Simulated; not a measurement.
**BH4N: molecular dynamics**

The plan is to follow the molecule's vibrations and see whether its bonds hold. The start is relaxed first. Runs: 250 steps of 1 fs under a Langevin thermostat at 300 K; 250 steps of 0.25 fs under a Langevin thermostat at 300 K. SMILES of the start: BN.

Program: an electronic-structure code. Level of theory: RKS LDA/def2-mTZVP. These are calculated values, not measurements.

## (1) The starting structure

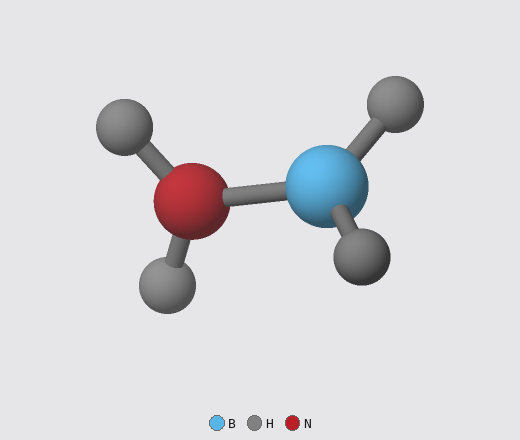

The starting structure, seen from a chosen angle (boron blue, hydrogen grey, nitrogen red).

As a file:

```xyz
6

B     0.0000    0.0000    0.0000
H     0.0000    0.0000    1.1900
H     1.0305    0.0000   -0.5950
N    -1.3423    0.0000   -0.7750
H    -2.0112   -0.8164   -0.6764
H    -1.5914    0.8164   -1.4036
```

## (2) Preparing the start

input.yaml

```yaml
crystal:
  periodic: [false, false, false]
  atoms:
    - { symbol: B, position_ang: [0.0, 0.0, 0.0] }
    - { symbol: H, position_ang: [0.0, 0.0, 1.19] }
    - { symbol: H, position_ang: [1.0305, 0.0, -0.595] }
    - { symbol: "N", position_ang: [-1.3423, 0.0, -0.775] }
    - { symbol: H, position_ang: [-2.0112, -0.8164, -0.6764] }
    - { symbol: H, position_ang: [-1.5914, 0.8164, -1.4036] }
basis:
  gaussian: { orbitals: def2-mTZVP }
hamiltonian:
  xc: lda
relax:
  f_tol: 0.02
  max_steps: 40
output:
  orbitals: {}
```

Run with:

```console
$ dft run input.yaml --threads 1 --pin off --max-ram 2048MiB --backend cpu --events-out ev --progress --plain --runs-dir out
```

The log of the run, cut to the lines that bear on the results:

```text
Warning: RAYON_NUM_THREADS=1 ignored (pool sized by the plan → 1); use --threads N
[...]
Functional definition: SPW92
[...]
488 factors; their error is unknown
[...]
mean field -2210.34789931 eV, -81.2287870720 hartree, gradient 7.0e-5 eV, S^2 0.000000; 0 other end points of the search recorded, 0 dependent functions left out
[...]
reference -2210.34793338 eV, -81.2287883239 hartree; 8, 8 occupied and 42, 42 virtual orbitals, 488 factors
relax step   1: F+E_penalty+E_count = -2210.34789931 eV  Δ(F+E_penalty+E_count) = +0.000e0 eV  max|allowed force component| = 3.071e0 eV/Å  Δτ_max = 0.0000 Å  (22 SCF iters, accepted)
[...]
relax step   6: F+E_penalty+E_count = -2211.90556568 eV  Δ(F+E_penalty+E_count) = -3.772e-4 eV  max|allowed force component| = 1.267e-1 eV/Å  Δτ_max = 0.0112 Å  (27 SCF iters, accepted)
[...]
relax step   7: F+E_penalty+E_count = -2211.90600910 eV  Δ(F+E_penalty+E_count) = -4.434e-4 eV  max|allowed force component| = 6.893e-3 eV/Å  Δτ_max = 0.0089 Å  (27 SCF iters, accepted)
488 factors; their error is unknown
[...]
mean field -2211.90600910 eV, -81.2860465507 hartree, gradient 1.5e-5 eV, S^2 0.000000; 1 other end points of the search recorded, 0 dependent functions left out
[...]
reference -2211.90604223 eV, -81.2860477682 hartree; 8, 8 occupied and 42, 42 virtual orbitals, 488 factors
Total energy: -2211.90604223 eV, -81.2860477682 hartree
Atom 0 at    -0.059423     0.000099    -0.034261 Å, force     0.004342    -0.001342     0.001804 eV/Å
Atom 1 at    -0.032995    -0.458643     1.079478 Å, force    -0.001824    -0.006041    -0.000737 eV/Å
Atom 2 at     0.918381     0.458598    -0.568337 Å, force    -0.001820     0.006893    -0.000866 eV/Å
Atom 3 at    -1.255386    -0.000070    -0.724837 Å, force     0.004659     0.000756     0.003006 eV/Å
Atom 4 at    -2.124923    -0.373546    -0.343621 Å, force    -0.005696     0.004925     0.003632 eV/Å
Atom 5 at    -1.360053     0.373561    -1.668422 Å, force     0.000339    -0.005192    -0.006839 eV/Å
Dipole moment:    -0.394759     0.000074    -0.227873 e Å
```

Run time: 4.9 s. Hardware: 1 thread of Arm Neoverse V1, shared host; peak memory 0.1 GiB.

The steps of the relaxation:

```csv
step,energy from step 1 (eV),largest force component (eV/Å)
1,0.0000,3.0706
2,-0.8246,1.9152
3,-1.3218,2.5781
4,-1.5525,0.4801
5,-1.5573,0.1470
6,-1.5577,0.1267
7,-1.5581,0.0069
```

Step 1 is the start.

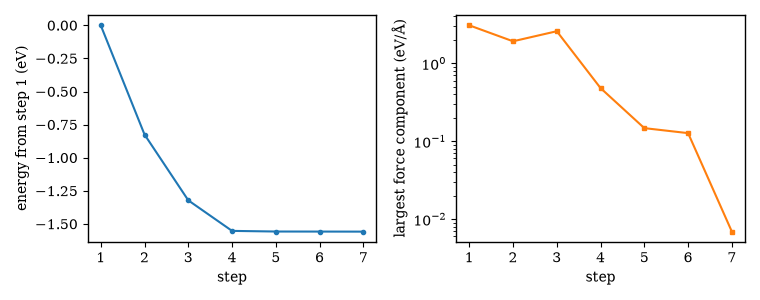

Energy and largest force along the relaxation.

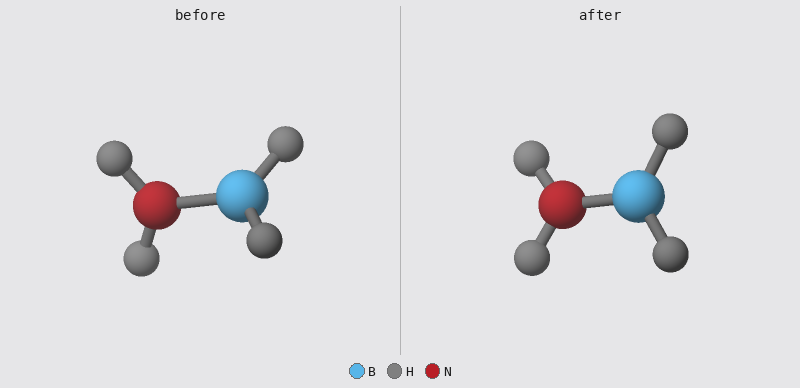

The structure before (left) and after (right), drawn at the same scale.

After: Bond lengths: B1–H2 1.205 Å, B1–H3 1.205 Å, B1–N4 1.381 Å, N4–H5 1.020 Å, N4–H6 1.020 Å. Angles: H2–B1–H3 122.5°, H2–B1–N4 118.8°, H3–B1–N4 118.8°, B1–N4–H5 123.5°, B1–N4–H6 123.5°, H5–N4–H6 113.1°.

## (3) Run 1

250 steps of 1 fs under a Langevin thermostat at 300 K, from the relaxed start.

input.yaml

```yaml
crystal:
  periodic: [false, false, false]
  atoms:
    - { symbol: B, position_ang: [-0.059423, 9.9e-05, -0.034261] }
    - { symbol: H, position_ang: [-0.032995, -0.458643, 1.079478] }
    - { symbol: H, position_ang: [0.918381, 0.458598, -0.568337] }
    - { symbol: "N", position_ang: [-1.255386, -7.0e-05, -0.724837] }
    - { symbol: H, position_ang: [-2.124923, -0.373546, -0.343621] }
    - { symbol: H, position_ang: [-1.360053, 0.373561, -1.668422] }
basis:
  gaussian: { orbitals: def2-mTZVP }
hamiltonian:
  xc: lda
md:
  timestep: 1.0
  n_steps: 250
  ensemble: nvt_langevin
  temperature: 300.0
  initial_velocities: maxwell_boltzmann
  seed: 929723
  friction: 0.005
```

Run with:

```console
$ dft run input.yaml --threads 1 --pin off --max-ram 2048MiB --backend cpu --events-out ev --progress --plain --runs-dir out
```

The log of the run, cut to the lines that bear on the results:

```text
Warning: RAYON_NUM_THREADS=1 ignored (pool sized by the plan → 1); use --threads N
[...]
[... 1 set-up line as earlier in the session ...]
[...]
488 factors; their error is unknown
[...]
mean field -2211.90600913 eV, -81.2860465517 hartree, gradient 7.8e-5 eV, S^2 0.000000; 0 other end points of the search recorded, 0 dependent functions left out
[...]
reference -2211.90604226 eV, -81.2860477692 hartree; 8, 8 occupied and 42, 42 virtual orbitals, 488 factors
md step     0: t =     0.00 fs  T =   250.0 K  F+E_penalty+E_count = -2211.90600913 eV  E_kin = 0.193890 eV  (23 SCF iters)
[...]
md step    30: t =    30.00 fs  T =   225.1 K  F+E_penalty+E_count = -2211.81952276 eV  E_kin = 0.174555 eV  (28 SCF iters)
[...]
md step    60: t =    60.00 fs  T =   243.0 K  F+E_penalty+E_count = -2211.79319468 eV  E_kin = 0.188447 eV  (28 SCF iters)
[...]
md step    90: t =    90.00 fs  T =   290.3 K  F+E_penalty+E_count = -2211.83189069 eV  E_kin = 0.225169 eV  (24 SCF iters)
[...]
md step   120: t =   120.00 fs  T =   393.7 K  F+E_penalty+E_count = -2211.84013977 eV  E_kin = 0.305348 eV  (28 SCF iters)
md step   121: t =   121.00 fs  T =   352.4 K  F+E_penalty+E_count = -2211.82331519 eV  E_kin = 0.273338 eV  (27 SCF iters)
md step   122: t =   122.00 fs  T =   346.9 K  F+E_penalty+E_count = -2211.80888567 eV  E_kin = 0.269077 eV  (28 SCF iters)
```

## (4) The output, continued: dynamics from the start

Output, continued, cut to the lines that bear on the results:

```text
md step   123: t =   123.00 fs  T =   323.0 K  F+E_penalty+E_count = -2211.79656833 eV  E_kin = 0.250477 eV  (28 SCF iters)
[...]
md step   155: t =   155.00 fs  T =   233.9 K  F+E_penalty+E_count = -2211.76817085 eV  E_kin = 0.181407 eV  (28 SCF iters)
[...]
md step   187: t =   187.00 fs  T =   187.5 K  F+E_penalty+E_count = -2211.73585988 eV  E_kin = 0.145394 eV  (27 SCF iters)
[...]
md step   219: t =   219.00 fs  T =   223.2 K  F+E_penalty+E_count = -2211.74964990 eV  E_kin = 0.173107 eV  (28 SCF iters)
[...]
md step   249: t =   249.00 fs  T =   251.4 K  F+E_penalty+E_count = -2211.73205058 eV  E_kin = 0.194999 eV  (28 SCF iters)
[...]
md step   250: t =   250.00 fs  T =   216.3 K  F+E_penalty+E_count = -2211.70929141 eV  E_kin = 0.167742 eV  (24 SCF iters)
Total energy: -2211.70932504 eV, -81.2788185449 hartree
Atom 0 at    -0.746284     0.174877    -0.442727 Å, force    -0.058253    -1.454687     0.873512 eV/Å
Atom 1 at    -0.173279    -0.156961     0.563388 Å, force     0.542881    -0.257955    -0.223843 eV/Å
Atom 2 at    -1.161087     1.261840    -0.355291 Å, force    -0.549388     0.862376    -0.651158 eV/Å
Atom 3 at    -1.094430    -0.789678    -1.385088 Å, force     0.367249     0.020975    -0.256860 eV/Å
Atom 4 at    -0.667026    -1.746955    -1.463605 Å, force    -0.643510     1.114689     0.235901 eV/Å
Atom 5 at    -1.740534    -0.546175    -2.147565 Å, force     0.341021    -0.285399     0.022448 eV/Å
Dipole moment:    -0.083159    -0.275566    -0.358159 e Å
```

Wall time 2.2 min (1 thread of Arm Neoverse V1, shared host); peak memory 0.082 GiB.

## (5) What the atoms did

The trajectory, every 13 steps (energies from step 0):

```csv
time (fs),T (K),potential energy change (meV/atom)
0.0,250,0.0
13.0,170,9.2
26.0,178,19.0
39.0,173,25.9
52.0,194,26.3
65.0,215,18.3
78.0,234,23.2
91.0,296,12.5
104.0,367,10.5
117.0,294,21.7
130.0,200,34.7
143.0,176,24.3
156.0,261,20.5
169.0,163,22.2
182.0,160,27.1
195.0,195,28.4
208.0,263,23.0
221.0,214,27.3
234.0,173,46.5
247.0,187,34.4
250.0,216,32.8
```

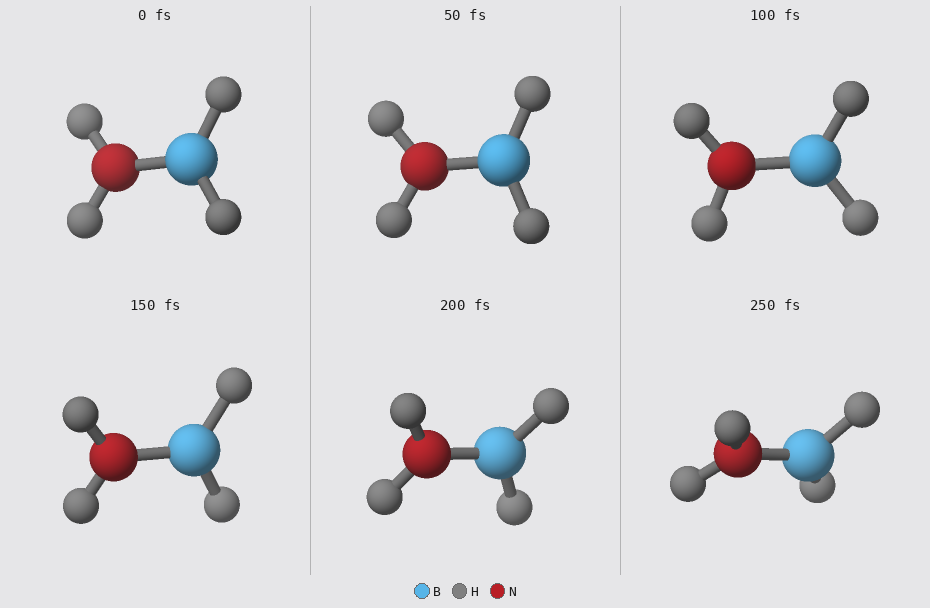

The system at six times, viewed from a chosen angle. Sticks join atoms within a bonding distance in each frame.

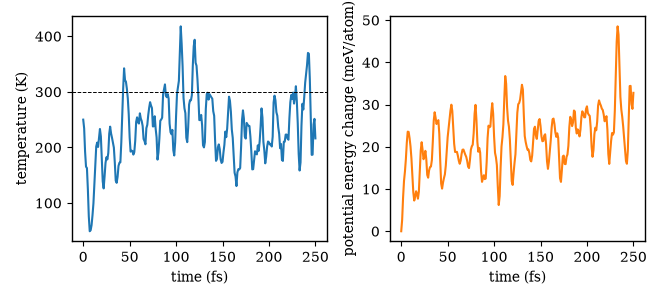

Traces against time; each panel has its own scale. The dashed line is the set temperature.

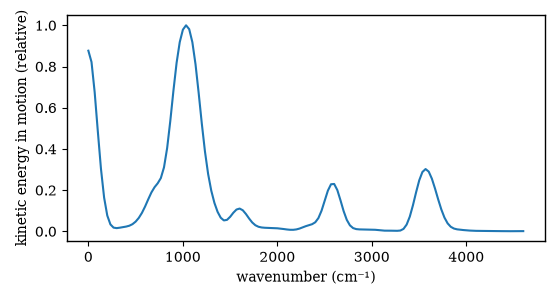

Power spectrum of the mass-weighted velocities; a run of 250 fs resolves no finer than about 270 cm⁻¹.

Maxima of the velocity power spectrum (cm⁻¹, relative height; resolution about 270 cm⁻¹): 1030 (100), 3570 (30).

(Part 1 of 2 ends here.)
